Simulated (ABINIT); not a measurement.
# AlH₃: zone-centre modes as displacements

AlH₃, cubic, space group Pm3̄m (No. 221). Drawn are two of the zone-centre modes. The arrows give direction and relative size of each atom's displacement. Modes computed with LDA in ABINIT, at the computed lattice constants.

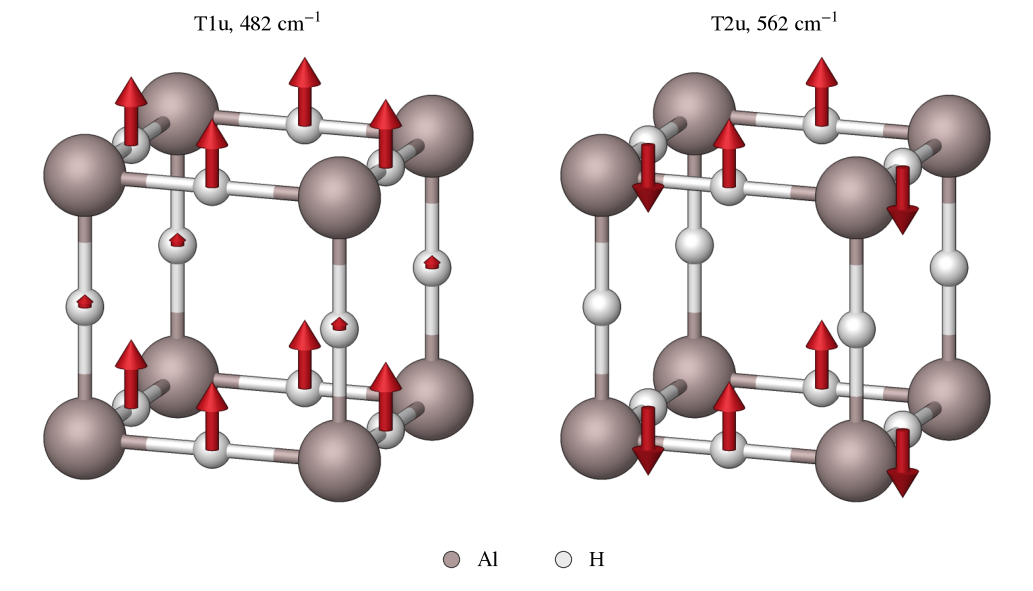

The T1u mode at 482 cm⁻¹ is threefold, so the motion can also point elsewhere; in it H has 92 % of the kinetic energy. The T2u mode at 562 cm⁻¹ is threefold, so the motion can also point elsewhere; in it only H atoms move.

Away from the zone centre this structure has imaginary frequencies with LDA, so it isn't stable at this level.

The structure was drawn up for calculations; no measured crystal of this kind stands behind it.

Wall times in the study that this comes from, which may hold more runs than are used here (ABINIT, LDA, AlH3, 4 atoms, k-mesh 8×8×8, cutoff 31 Ha), on shared hosts:

| run | hardware | wall time |
| --- | --- | --- |
| single point | 2 MPI ranks of Intel Xeon at 2.70GHz | 11 s |
| zone-centre linear response | 2 MPI ranks of Intel Xeon at 2.70GHz | 81 s |
| zone-centre analysis | 1 thread of Intel Xeon at 2.70GHz | 0.81 s |

Each time is that of one step. Some steps read the files of earlier runs, which need not all be listed here.
